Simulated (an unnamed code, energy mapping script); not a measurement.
# CrTe in the NiAs structure: energy mapping under PBE0

Wanted: the magnetic order of CrTe in the NiAs structure, its couplings and an estimate of its ordering temperature, by PBE0.

Method: PBE0; plane waves, collinear spin, no spin–orbit coupling, in the unnamed code.

## (1) The starting structure

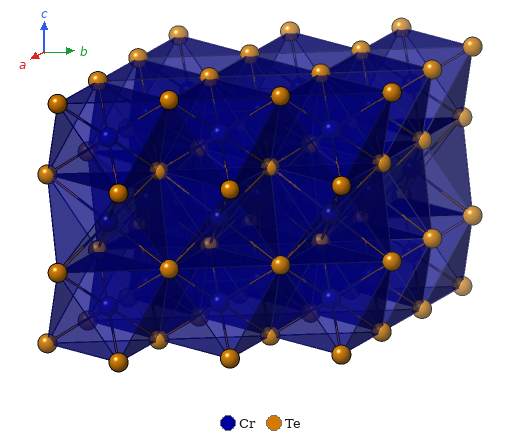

Start, viewed slightly off an axis; chromium blue, tellurium orange. 2×2×1 cells are drawn. Some periodic images of atoms are drawn too.

This cell was built for the study (NiAs prototype, lattice guessed from radii), not taken from an experiment; the compound need not form in this structure.

The cell was relaxed beforehand in the unnamed code under PBE with U = 2.8 eV on Cr d, ortho-atomic projectors, from parallel moments.

A hybrid functional removes part of the self-interaction of all shells with no element-specific parameter, at many times the cost.

## (2) Run 1 (parallel; cell A, 4 atoms)

Each cell gets its own parallel run on the same mesh, so that most of the mesh error cancels in the differences.

input.yaml

```yaml
crystal:
  lattice:
    - [4.210589766, 2.9552e-05, 0.0]
    - [-2.105320476, 3.646462927, 0.0]
    - [0.0, 0.0, 6.457606841]
  atoms:
    - { symbol: Cr, position: [0.0, 0.0, 0.0], spin: 3.0 }
    - { symbol: Cr, position: [0.0, 0.0, 0.5], spin: 3.0 }
    - { symbol: Te, position: [0.333333333, 0.666666667, 0.25] }
    - { symbol: Te, position: [0.666666667, 0.333333333, 0.75] }
magnetization:
  spin_polarized: true
kpoints:
  mp_grid: { grid: [5, 5, 3] }
hamiltonian:
  xc: pbe0
scf:
  occupations: { method: fermi_dirac, width: 0.05 }
output:
  eigenvalues: true
```

The run is started by

```
> dft run input.yaml --threads 4 --pin off --max-ram 8192MiB --backend cpu --events-out ev --progress --plain --runs-dir out
```

Numbers of over 12 decimals in the logs are rounded to 6 here.

The log of the run:

```text
Engine: dft, aarch64-unknown-linux-gnu
Pseudopotentials: kind: paw
Pseudopotential: Cr, paw, valence charge 14, recommended cutoff 420 eV (normal), Cr.paw
Pseudopotential: Te, paw, valence charge 16, recommended cutoff 420 eV (normal), Te.paw
Functional definition: PBE0
  parameter a = 0.25
  parameter kappa = 0.804
  parameter beta = 0.066725
  exchange = (1 - a)*pbe_x(kappa = kappa, mu = beta*pi^2/3) + a*exact_x
  correlation = pbe_c(beta = beta)
Crystal: 4 atoms, lattice volume = 99.149 Å³
Basis set: ecut = 420 eV, 1923 PW (Γ)
Bands: 40, of which v1, the nominal top of the filled ones, is band 30 counted from 1 (29 counted from 0)
Symmetry: 24 space group operations
Space group: P63/mmc (ITA 194), of the structure as read, at distance tolerance 4.6e-5 Å
Magnetic group: BNS 194.263 (UNI 1493), of the structure as read, at distance tolerance 4.6e-5 Å
k-points: 10 of 75
Non-local potential: Cr, projectors of the file, l = 0: 3, l = 1: 2, l = 2: 3, l = 3: 1
Non-local potential: Te, projectors of the file, l = 0: 2, l = 1: 2, l = 2: 2, l = 3: 2
PAW form: soft (Blöchl's): semilocal exchange-correlation on the pseudo side does not see the compensation charge
PAW frozen core: Cr, regenerated for the run's functional, and the local potential with it (the file was generated under x = pbe(κ = 0.804, μ = 0.219515), c = pbe(β = 0.066725))
PAW frozen core: Te, regenerated for the run's functional, and the local potential with it (the file was generated under x = pbe(κ = 0.804, μ = 0.219515), c = pbe(β = 0.066725))
PAW one-centre angular grid: Cr, 590 points (default); XC on 64 Gauss nodes
PAW one-centre angular grid: Te, 590 points (default); XC on 64 Gauss nodes
Initial density: superposition of atomic densities (chi_scale 0.1, normalization cell)
Starting moments: Σ|m| = 6 μB on 2 of 4 sites
Initial wavefunctions: pseudopotential atomic-orbital guess
Functional: x = pbe(κ = 0.804, μ = 0.219515), c = pbe(β = 0.066725), warm-up for x = 0.75 pbe(κ = 0.804, μ = 0.219515) + 0.25 exact, c = pbe(β = 0.066725)
iter 1 solved again at ethr=1.28e-2 eV; its pass at ethr=1.00e-1 eV (dr2=7.71e0 eV) is discarded
SCF iter   1: F=—  HF=-20715.777049 eV  |F-HF|=—  |Δ(HF+E_count)|=         —  Δρ=5.15e-2 (↑5.15e-2 ↓3.50e-2)  dr2=7.87e0  dr2_m=3.57e-1  M=6.866 μB ∫|m|=6.956 μB  β_m=1.00  ethr=1.28e-2  ⟨swp⟩=3.2  Hψ=3817  notcnv=0
preconditioner: auto → Kerker (q_TF=auto, 2.509 Å⁻¹)  [metal: Δε(μ)=0.039 eV  Ē_g=7.023 eV  σ=0.050 eV  W_gap=0.19  n_scr=22 (ndim 8)  ℏωp=18.3 eV  f_vac=0.000  D(μ)=4.70/eV (n_scr^D=36)]
spin=Collinear: Kerker preconditioning applied to the charge; magnetization (m = ρ↑ − ρ↓) channel mixes plain (no charge-response kernel on spin).
SCF iter   2: F=—  HF=-20715.371663 eV  |F-HF|=—  |Δ(HF+E_count)|=   4.05e-1  Δρ=3.06e-2 (↑1.72e-2 ↓3.06e-2)  dr2=7.88e-1  dr2_m=4.33e-1  M=7.554 μB ∫|m|=7.898 μB  β_m=1.00  ethr=1.28e-2  ⟨swp⟩=3.2  Hψ=1760  notcnv=0
SCF iter   3: F=—  HF=-20715.180909 eV  |F-HF|=—  |Δ(HF+E_count)|=   1.91e-1  Δρ=1.24e-2 (↑1.24e-2 ↓9.60e-3)  dr2=1.22e-1  dr2_m=6.68e-2  M=7.756 μB ∫|m|=8.271 μB  β_m=1.00  ethr=1.31e-3  ⟨swp⟩=4.4  Hψ=1972  notcnv=0  defer=3
SCF iter   4: F=—  HF=-20715.219513 eV  |F-HF|=—  |Δ(HF+E_count)|=   3.86e-2  Δρ=3.57e-3 (↑3.57e-3 ↓3.17e-3)  dr2=3.69e-2  dr2_m=8.24e-4  M=7.807 μB ∫|m|=8.363 μB  β_m=1.00  ethr=2.04e-4  ⟨swp⟩=4.0  Hψ=2162  notcnv=0  defer=2
SCF iter   5: F=—  HF=-20715.313573 eV  |F-HF|=—  |Δ(HF+E_count)|=   9.41e-2  Δρ=4.05e-3 (↑4.05e-3 ↓1.71e-3)  dr2=1.23e-2  dr2_m=6.46e-3  M=7.833 μB ∫|m|=8.455 μB  β_m=1.00  ethr=6.15e-5  ⟨swp⟩=4.1  Hψ=2131  notcnv=0  defer=2
SCF iter   6: F=—  HF=-20715.349898 eV  |F-HF|=—  |Δ(HF+E_count)|=   3.63e-2  Δρ=1.44e-3 (↑1.44e-3 ↓2.71e-4)  dr2=3.13e-3  dr2_m=4.72e-4  M=7.844 μB ∫|m|=8.477 μB  β_m=1.00  ethr=2.06e-5  ⟨swp⟩=3.2  Hψ=1692  notcnv=0  defer=2
SCF iter   7: F=—  HF=-20715.379342 eV  |F-HF|=—  |Δ(HF+E_count)|=   2.94e-2  Δρ=3.79e-4 (↑3.79e-4 ↓3.48e-4)  dr2=4.09e-4  dr2_m=1.95e-5  M=7.848 μB ∫|m|=8.482 μB  β_m=0.30  ethr=5.22e-6  ⟨swp⟩=3.0  Hψ=1652  notcnv=0  defer=1
Mixer restart at iter 7: flushing history
spin-set hold released at iteration 7 (site moments contracting): the magnetisation degrees of freedom join the quasi-Newton model from the next iteration; the mixer history was flushed
SCF iter   8: F=—  HF=-20715.396792 eV  |F-HF|=—  |Δ(HF+E_count)|=   1.75e-2  Δρ=4.23e-4 (↑3.14e-4 ↓4.23e-4)  dr2=4.24e-4  dr2_m=3.03e-5  M=7.851 μB ∫|m|=8.487 μB  β_m=0.65  ethr=6.82e-7  ⟨swp⟩=3.2  Hψ=1577  notcnv=0  defer=1
[...]
SCF 1 converged in 16 iterations: F = -20715.414131 eV  dr2 = 3.12e-10
  greatest PAW one-centre occupation: 1.000 electrons in one spin orbital (limit 2), on the Cr atom at site 1 (counted from 0), in its partial waves of l = 0
Initial density: handed on by an earlier stage of this run
Starting moments: Σ|m| = 6 μB on 2 of 4 sites; this step starts from the density that it was given
Initial wavefunctions: those handed on with the density
Functional: x = 0.75 pbe(κ = 0.804, μ = 0.219515) + 0.25 exact, c = pbe(β = 0.066725)
Frozen-core exchange: fock
[...]
greatest PAW one-centre occupation: 1.001 electrons in one spin orbital (limit 2), on the Cr atom at site 0 (counted from 0), in its partial waves of l = 1
hybrid outer 2: dexx = +5.490e-3 eV, tail = 6.68e-3 eV, magnetization grown 1.0100 times (not accepted), Δε = 1.70e-1 eV (about 8.11e-2 eV left of the loop's levels)
Frozen-core exchange: fock
[...]
preconditioner: auto → none  [insulator: Δε(μ)=0.165 eV  Ē_g=9.927 eV  σ=0.050 eV  W_gap=0.67  n_scr=22 (ndim 8)  ℏωp=18.3 eV  f_vac=0.013  D(μ)=0.70/eV (n_scr^D=2)]
[...]
SCF 4 converged in 4 iterations: F = -20722.607647 eV  dr2 = 6.91e-8
hybrid outer 3: dexx = +1.817e-3 eV, tail = 3.00e-3 eV, magnetization grown 1.0028 times (not accepted), Δε = 7.94e-2 eV (about 8.22e-2 eV left of the loop's levels)
Frozen-core exchange: fock
[...]
preconditioner: auto → none  [insulator: Δε(μ)=0.301 eV  Ē_g=9.937 eV  σ=0.050 eV  W_gap=0.82  n_scr=22 (ndim 8)  ℏωp=18.3 eV  f_vac=0.013  D(μ)=0.48/eV (n_scr^D=0)]
[...]
SCF iter   2: F=—  HF=-20722.610356 eV  |F-HF|=—  |Δ(HF+E_count)|=   8.56e-6  Δρ=1.82e-5 (↑1.82e-5 ↓1.18e-5)  dr2=5.12e-5  dr2_m=1.69e-7  M=8.000 μB ∫|m|=9.238 μB  β_m=0.54  ethr=2.41e-10  ⟨swp⟩=4.5  Hψ=4424  notcnv=0
SCF iter   3: F=-20722.610692 eV  HF=-20722.610695 eV  |F-HF|=2.89e-6  |Δ(HF+E_count)|=   3.39e-4  Δρ=9.72e-5 (↑9.72e-5 ↓3.94e-5)  dr2=7.21e-6  dr2_m=3.90e-6  M=8.000 μB ∫|m|=9.243 μB  ethr=2.41e-10  ⟨swp⟩=5.0  Hψ=3059  notcnv=0
SCF 5 stopped early in 3 iterations: F = -20722.610692 eV  dr2 = 7.21e-6
hybrid outer 4: dexx = +3.772e-4 eV, tail = 9.57e-4 eV, Δε = 1.88e-1 eV (about 1.06e-1 eV left of the loop's levels)
Frozen-core exchange: fock
SCF iter   1: F=—  HF=-20722.610393 eV  |F-HF|=—  |Δ(HF+E_count)|=         —  Δρ=5.51e-5 (↑5.51e-5 ↓1.27e-5)  dr2=1.33e-5  dr2_m=8.98e-7  M=8.000 μB ∫|m|=9.245 μB  β_m=0.30  ethr=2.34e-7  ⟨swp⟩=4.2  Hψ=1701  notcnv=0
preconditioner: auto → none  [insulator: Δε(μ)=0.376 eV  Ē_g=9.941 eV  σ=0.050 eV  W_gap=0.83  n_scr=22 (ndim 8)  ℏωp=18.3 eV  f_vac=0.013  D(μ)=0.46/eV (n_scr^D=0)]
iter 2 solved again at ethr=2.51e-10 eV; its pass at ethr=4.21e-9 eV (dr2=1.51e-7 eV) is discarded
SCF iter   2: F=—  HF=-20722.610393 eV  |F-HF|=—  |Δ(HF+E_count)|=   2.20e-7  Δρ=1.65e-5 (↑1.65e-5 ↓5.46e-6)  dr2=1.10e-5  dr2_m=7.62e-8  M=8.000 μB ∫|m|=9.245 μB  β_m=0.57  ethr=2.51e-10  ⟨swp⟩=2.6  Hψ=3089  notcnv=0
SCF iter   3: F=—  HF=-20722.610706 eV  |F-HF|=—  |Δ(HF+E_count)|=   3.12e-4  Δρ=1.18e-5 (↑8.90e-6 ↓1.18e-5)  dr2=3.79e-7  dr2_m=5.14e-8  M=8.000 μB ∫|m|=9.246 μB  β_m=0.57  ethr=2.51e-10  ⟨swp⟩=4.3  Hψ=2477  notcnv=0
SCF iter   4: F=—  HF=-20722.610706 eV  |F-HF|=—  |Δ(HF+E_count)|=   3.11e-8  Δρ=3.92e-6 (↑3.92e-6 ↓3.84e-6)  dr2=1.84e-7  dr2_m=1.15e-8  M=8.000 μB ∫|m|=9.246 μB  β_m=0.68  ethr=2.51e-10  ⟨swp⟩=3.0  Hψ=1625  notcnv=0
SCF iter   5: F=-20722.610706 eV  HF=-20722.610706 eV  |F-HF|=1.05e-9  |Δ(HF+E_count)|=   5.25e-7  Δρ=5.27e-6 (↑5.27e-6 ↓3.15e-6)  dr2=3.67e-8  dr2_m=1.14e-8  M=8.000 μB ∫|m|=9.246 μB  ethr=5.86e-12  ⟨swp⟩=5.2  Hψ=2769  notcnv=0
SCF 6 converged in 5 iterations: F = -20722.610706 eV  dr2 = 3.67e-8
hybrid outer 5: dexx = +1.649e-6 eV, tail = 2.24e-6 eV, Δε = 4.37e-3 eV (about 6.95e-4 eV left of the loop's levels)
Frozen-core exchange: fock
SCF iter   1: F=—  HF=-20722.610706 eV  |F-HF|=—  |Δ(HF+E_count)|=         —  Δρ=7.28e-6 (↑7.28e-6 ↓3.66e-6)  dr2=2.94e-8  dr2_m=1.89e-8  M=8.000 μB ∫|m|=9.246 μB  β_m=0.30  ethr=1.67e-9  ⟨swp⟩=5.3  Hψ=1713  notcnv=0
preconditioner: auto → none  [insulator: Δε(μ)=0.376 eV  Ē_g=9.942 eV  σ=0.050 eV  W_gap=0.83  n_scr=22 (ndim 8)  ℏωp=18.3 eV  f_vac=0.013  D(μ)=0.46/eV (n_scr^D=0)]
SCF iter   2: F=-20722.610706 eV  HF=-20722.610706 eV  |F-HF|=8.08e-10  |Δ(HF+E_count)|=   2.99e-9  Δρ=2.28e-6 (↑2.28e-6 ↓9.50e-7)  dr2=7.00e-9  dr2_m=1.49e-9  M=8.000 μB ∫|m|=9.246 μB  ethr=4.15e-11  ⟨swp⟩=3.1  Hψ=1700  notcnv=0
SCF 7 converged in 2 iterations: F = -20722.610706 eV  dr2 = 7.00e-9
hybrid outer 6: dexx = +1.009e-8 eV, tail = 2.20e-8 eV, Δε = 1.88e-4 eV (about 8.80e-5 eV left of the loop's levels)
this state was not tested for a lower state beside it, because the functional holds exact exchange (a hybrid, or Hartree-Fock), whose exchange loop this test does not read (fock_operator); the stability check (scf.self_checks: high) cannot read this state: a pseudopotential is PAW: the check reads norm-conserving sets alone
hybrid SCF converged: 6 outer / 28 inner (+16 warm-up), last move |dexx| = 1.01e-8 eV, tail = 2.20e-8 eV
Magnetization: 8.0000 μB (34.0000 up, 26.0000 down)
Absolute magnetization: 9.2538 μB (∫|ρ↑−ρ↓|, with the PAW one-centre terms)
Spin contamination: 0.4451 ħ² per cell (⟨S²⟩ above its minimum at these occupations)
Per-site moments (μB) at R_I (Å): [(3.986824, 1.203764), (3.986824, 1.203764), (-0.246111, 1.203764), (-0.246111, 1.203764)]
Free energy (F): -20722.610706 eV
Frozen-core exchange: fock
Harris-Foulkes:  -20722.610706 eV  (|F-HF|=8.08e-10)
Internal energy: -20722.606803 eV  (E = F + TS)
E sigma→0 (E₀):  -20722.608755 eV
Entropy (-TS):   -0.003903 eV (-0.976 meV/atom)
Fermi energy:    10.555023 eV
--- Per-component energies (eV) ---
  E_band       = -1144.166512
  E_kinetic    = 1046.534763
  E_local      = -5794.848202  (includes V_loc(G=0)·N_el)
  E_nonlocal   = -447.316514
  E_hartree    = 3020.372095
  E_xc         = -403.134424
  E_vxc        = -430.378553  (∫ρ·V_xc dr)
  E_exx        = -229.420019  (= α·E_x^exact, valence–valence)
  E_paw        = -11629.552409  (= ΣΔE_a)
  E_vpaw       = -1100.065128  (= ΣTr[D̂ρ^β])
  E_aug_tail   = 0.000368  (compensation charges beyond the density's cutoff)
  E_ewald      = -6284.523709
  E_core_change = -0.718752  (= ΣΔE_core)
  E_smearing   = -0.003903  (= −TS)
  E_closure    = -0.000000  (closes the sum)
  Σ components = -20722.610706   (vs F -20722.610706, Δ=0.00e0)
--- Band table (eV; the first three rows and the last of 20) ---
  k-point 0 ↑: bands = [... 26 lower, 7.3249, 7.3249, 8.3629, 8.3629, 8.7534, 9.2125, 9.2125, 10.1595, ... 6 higher]
  k-point 1 ↑: bands = [... 26 lower, 7.1639, 7.1639, 7.5729, 7.5729, 8.2596, 8.3966, 10.8492, 10.8492, ... 6 higher]
  k-point 2 ↑: bands = [... 26 lower, 6.9562, 7.4337, 7.8917, 7.9151, 8.3428, 8.6653, 8.7425, 11.0941, ... 6 higher]
  k-point 9 ↓: bands = [... 26 lower, 13.4997, 13.9003, 14.5762, 14.6647, 15.0318, 15.2029, 15.5326, 15.5844, ... 6 higher]
```

Wall time 61 s (4 threads of Arm Neoverse V1, shared host); peak memory 1.6 GiB; 3.7 min of CPU time.

Spin moment in the sphere by atom:

```
atom  spin moment in the sphere (μB)
 Cr1                            3.99
 Cr2                            3.99
 Te3                           -0.25
 Te4                           -0.25
```

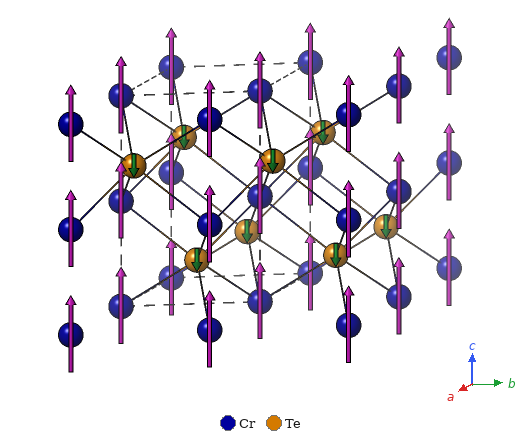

Spin moment in the sphere as arrows, the longest 3.99 μB. Up and down stand for the sign. Arrows give size and sign along the axis of quantisation, drawn up and down the page. Each arrow also spans its atom, so small moments look longer than they are. The two directions have two colours. Bonds to atoms that aren't drawn are left out. 2×2×1 cells are drawn. Some periodic images of atoms are drawn too.

The run ends ferromagnetic.

## (3) Order 2: compensated +−, cell A of 4 atoms

This order reverses 2 of the 2 neighbours at 3.23 Å and 0 of the 6 neighbours at 4.21 Å, counted for an average magnetic atom.

Edit input.yaml of step 2 so:

```diff
@@ -7,3 +7,3 @@
     - { symbol: Cr, position: [0.0, 0.0, 0.0], spin: 3.0 }
-    - { symbol: Cr, position: [0.0, 0.0, 0.5], spin: 3.0 }
+    - { symbol: Cr, position: [0.0, 0.0, 0.5], spin: -3.0 }
     - { symbol: Te, position: [0.333333333, 0.666666667, 0.25] }
```

The log of the run:

```text
[...]
Crystal: 4 atoms, lattice volume = 99.149 Å³
Basis set: ecut = 420 eV, 1923 PW (Γ)
Bands: 40, of which v1, the nominal top of the filled ones, is band 30 counted from 1 (29 counted from 0)
Symmetry: 12 space group operations
[...]
k-points: 12 of 75
[...]
Starting moments: Σ|m| = 6 μB on 2 of 4 sites
Starting magnetic order: altermagnet, g-wave, bulk spin-momentum locking; spin-degenerate planes through Γ normal to [0 0 1], [1 -1 0], [1 2 0], [2 1 0] of the run's lattice
[...]
SCF iter  11: F=—  HF=-20715.145656 eV  |F-HF|=—  |Δ(HF+E_count)|=   1.57e-5  Δρ=1.07e-4 (↑6.66e-5 ↓1.07e-4)  dr2=1.91e-5  dr2_m=4.59e-6  M=-0.001 μB ∫|m|=7.865 μB  β_m=0.79  ethr=3.50e-8  ⟨swp⟩=3.0  Hψ=3466  notcnv=0
eigensolver tolerance schedule: the retry pair's looser diagonalisation over-reported the residual by 0.10 of it (diagonalisation noise at 0.11 of the residual, at the tolerance the schedule requests for it); recorded, not acted on — ethr = c·dr2/N_el stays at c = 1.0e-1
SCF iter  12: F=—  HF=-20715.145661 eV  |F-HF|=—  |Δ(HF+E_count)|=   5.36e-6  Δρ=7.43e-5 (↑3.81e-5 ↓7.43e-5)  dr2=9.46e-6  dr2_m=1.56e-6  M=-0.000 μB ∫|m|=7.866 μB  β_m=0.72  ethr=3.18e-8  ⟨swp⟩=3.1  Hψ=1899  notcnv=0
[...]
SCF iter  17: F=-20715.145662 eV  HF=-20715.145662 eV  |F-HF|=7.64e-11  |Δ(HF+E_count)|=  2.26e-10  Δρ=2.54e-7 (↑1.34e-7 ↓2.54e-7)  dr2=1.21e-10  dr2_m=8.95e-12  M=-0.000 μB ∫|m|=7.866 μB  ethr=4.31e-12  ⟨swp⟩=3.9  Hψ=2192  notcnv=0
SCF 1 converged in 17 iterations: F = -20715.145662 eV  dr2 = 1.21e-10
[...]
Frozen-core exchange: fock
[...]
SCF 2 converged in 8 iterations: F = -20721.791832 eV  dr2 = 9.11e-9
[...]
hybrid outer 1: dexx = +1.110e-1 eV, tail = 9.61e-2 eV
Frozen-core exchange: fock
[...]
SCF 3 converged in 7 iterations: F = -20721.935268 eV  dr2 = 2.47e-9
[...]
Frozen-core exchange: fock
[...]
SCF 4 stopped early in 3 iterations: F = -20721.956287 eV  dr2 = 2.19e-4
[...]
Frozen-core exchange: fock
[...]
SCF 5 converged in 9 iterations: F = -20721.956717 eV  dr2 = 5.87e-8
[...]
Frozen-core exchange: fock
[...]
SCF 6 converged in 2 iterations: F = -20721.956717 eV  dr2 = 4.40e-8
[...]
Magnetization: 0.0000 μB (30.0000 up, 30.0000 down)
Absolute magnetization: 8.6827 μB (∫|ρ↑−ρ↓|, with the PAW one-centre terms)
[...]
Per-site moments (μB) at R_I (Å): [(3.926345, 1.203764), (-3.926353, 1.203764), (1.2280330766585982e-5, 1.203764), (1.228033076640492e-5, 1.203764)]
Free energy (F): -20721.956717 eV
Frozen-core exchange: fock
[...]
Internal energy: -20721.951561 eV  (E = F + TS)
E sigma→0 (E₀):  -20721.954139 eV
Entropy (-TS):   -0.005156 eV (-1.289 meV/atom)
Fermi energy:    10.536715 eV
[...]
--- Band table (eV; the first three rows and the last of 24) ---
  k-point 0 ↑: bands = [... 26 lower, 9.0511, 9.0511, 9.8408, 10.0811, 10.0811, 13.8775, 13.8804, 14.4470, ... 6 higher]
  k-point 1 ↑: bands = [... 26 lower, 8.2450, 8.2605, 8.2605, 11.2805, 11.2805, 13.3167, 14.0935, 14.0935, ... 6 higher]
  k-point 2 ↑: bands = [... 26 lower, 7.7314, 8.3848, 8.3961, 10.7287, 11.2053, 13.6953, 14.6878, 14.7535, ... 6 higher]
  k-point 11 ↓: bands = [... 26 lower, 7.4338, 7.5461, 7.7086, 9.9603, 10.9376, 13.4946, 14.6538, 14.8093, ... 6 higher]
```

Wall time 69 s (4 threads); peak memory 1.7 GiB; 4.2 min of CPU time.

Spin moment in the sphere by atom:

```
atom  spin moment in the sphere (μB)
 Cr1                            3.93
 Cr2                           -3.93
 Te3                            0.00
 Te4                            0.00
```

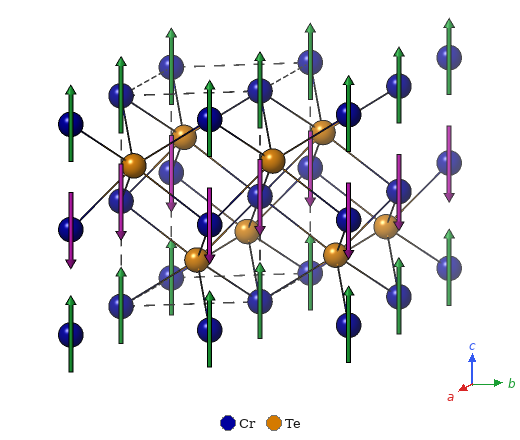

Spin moment in the sphere as arrows, the longest 3.93 μB. Up and down stand for the sign. Arrows give size and sign along the axis of quantisation, drawn up and down the page. The two directions have two colours. Bonds to atoms that aren't drawn are left out. 2×2×1 cells are drawn. Some periodic images of atoms are drawn too.

The run ends antiferromagnetic, 327.31 meV a magnetic atom above the parallel order of its cell (energies taken at zero occupation width, not the printed F).

(Continued in part 2 of 2.)

[Logs and program files are shortened in this print: banners, set-up blocks, solver, clock and traceback lines can be left out without a mark of their own.]

[Logs are printed without paths, hosts, clocks, repeated set-up lines and the standing remarks that a program may print on its own settings, such as how far it seeks lower states.]

[Hosts, paths, dates, database ids (printed as entryN), source tags and the programs' standing remarks are cut or masked in the printed files.]

[Where a cell is said to come from a database of computed structures, the database is the Materials Project.]
